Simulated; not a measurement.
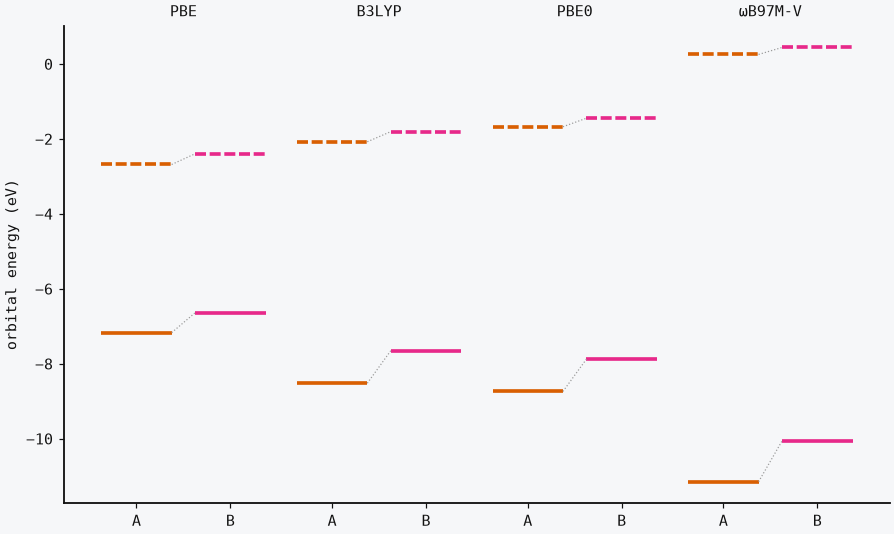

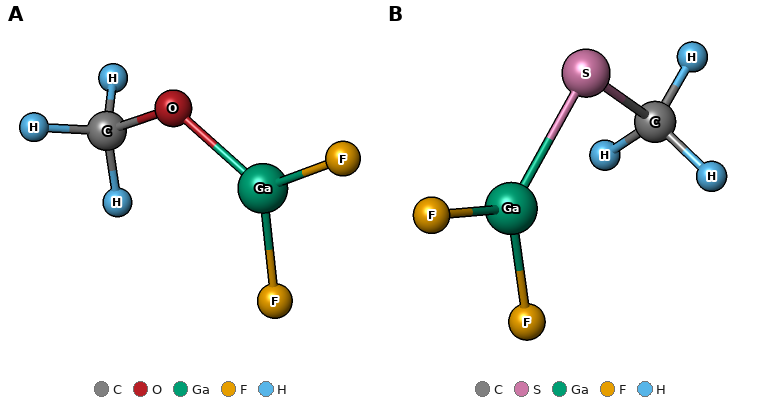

One change: A, CH₃F₂GaO (SMILES C[O][Ga]([F])[F]), becomes B, CH₃F₂GaS (SMILES C[S][Ga]([F])[F]). CH₃O (bound through O) on Ga is replaced by CH₃S (bound through S). HOMO (solid) and LUMO (dashed) computed in def2-TZVPP at PBE0-D4/def2-TZVP geometries, both minima by their frequencies, gas phase. Empty levels above zero depend strongly on the basis.

What does the change do to HOMO and LUMO?

Answer. PBE: the HOMO rises by 0.53 eV, the LUMO rises by 0.29 eV, and the separation goes from 4.49 to 4.24 eV. B3LYP: the HOMO rises by 0.87 eV, the LUMO rises by 0.27 eV, and the separation goes from 6.44 to 5.85 eV. PBE0: the HOMO rises by 0.86 eV, the LUMO rises by 0.23 eV, and the separation goes from 7.07 to 6.43 eV. ωB97M-V: the HOMO rises by 1.09 eV, the LUMO rises by 0.19 eV, and the separation goes from 11.41 to 10.50 eV.

Do the functionals agree on the effect?

Answer. They agree on the direction for both levels; the HOMO shift lies between 0.53 and 1.09 eV and the LUMO shift between 0.19 and 0.29 eV, while the separations themselves differ by up to 6.9 eV between functionals.

Note: one conformer of each flexible molecule.
